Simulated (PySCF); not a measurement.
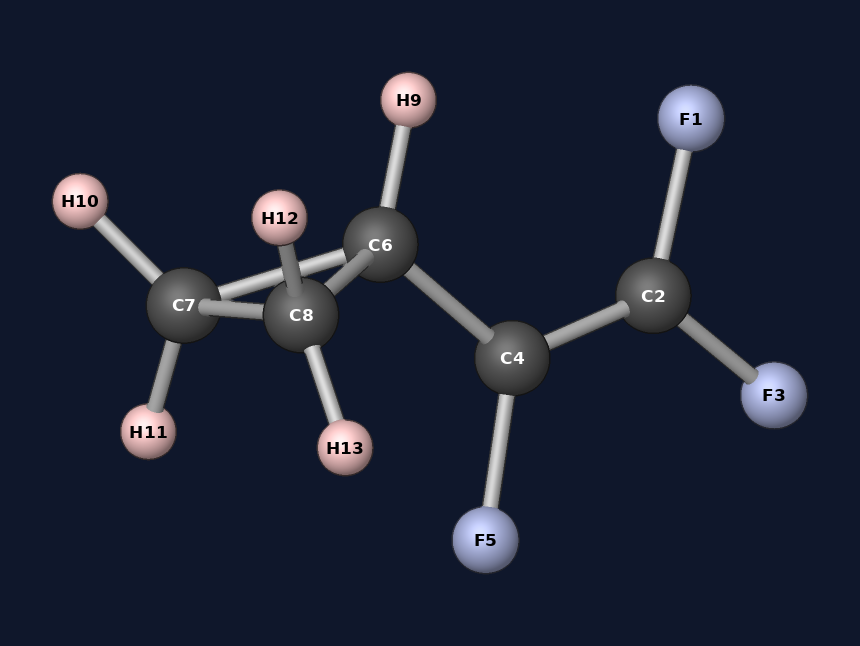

The questions are on isotropic NMR shieldings of the F atoms. The computed structure is the end point of a GFN2-xTB optimisation. No frequency run is at hand to confirm it as a minimum. Method: GIAO PBE0/pcSseg-1 NMR shielding, non-relativistic, gas phase (PySCF 2.14.0).

Give the isotropic NMR shieldings of the F atoms atom by atom.

```
atom  σ (ppm)
  F1    306.5
  F3    276.9
  F5    379.1
```

Run time: the PBE0/pcSseg-1 NMR shielding run behind this (13 atoms in its input) took 13 s (wall time) on one thread (processor not recorded).
